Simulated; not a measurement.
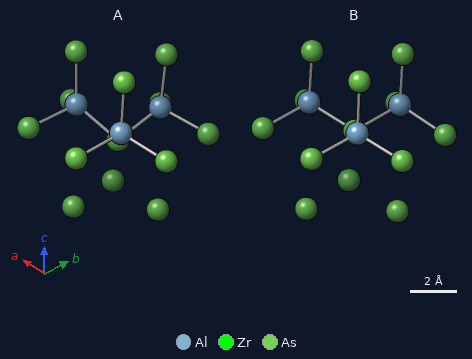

Two geometries of a defect cell of composition Al$_{30}$ZrAs$_{32}$, drawn at one scale. One is the start of a relaxation, the other its converged end. The picture is a ball-and-stick view of the atoms within 4.2 Å of the atom that moves most (axes of the cell of the calculation (origin shifted)), seen from a free direction.

Computed with an electronic-structure code, DFT, PBEsol, PAW, plane waves. Settings: plane-wave cutoff 420 eV; k-point mesh 1 × 1 × 1; mesh shifted by (0.25, 0.25, 0.25); no spin polarisation; atoms relaxed in a fixed cell; force threshold 0.03 eV/Å; at most 80 steps.

Question: Which of the two is the end point?

Answer: Structure A is the relaxed one. The atoms of the start lie slightly off their symmetric places, so part of the fall in energy undoes that. After 3 accepted moves (4 points after the start) the energy has fallen by 1.422 eV per cell of the calculation. Largest force component: 1.3 eV/Å at the start, 0.028 eV/Å at the end. 1 step only repeated the SCF at the same geometry. The atom that moves furthest is an As atom (0.44 Å along [−1 −1 −1]). Largest moves by element: As 0.44 Å, Al 0.21 Å, Zr 0.10 Å. The cell doesn't change. Near-neighbour distances that change, for instance: Al–As 2.408 → 2.487 Å, Al–As 2.441 → 2.488 Å, Al–As 2.469 → 2.449 Å, Al–As 2.470 → 2.488 Å. Among the angles between lasting bonds that change: As–Al–As 109.5° → 123.1°, As–Al–As 109.9° → 123.2°, Al–As–Al 109.7° → 98.2°. The run took 9.8 s on 1 × NVIDIA H100 80GB HBM3 with 4 threads of AMD EPYC 7R13 Processor, peak memory 1.6 GiB.
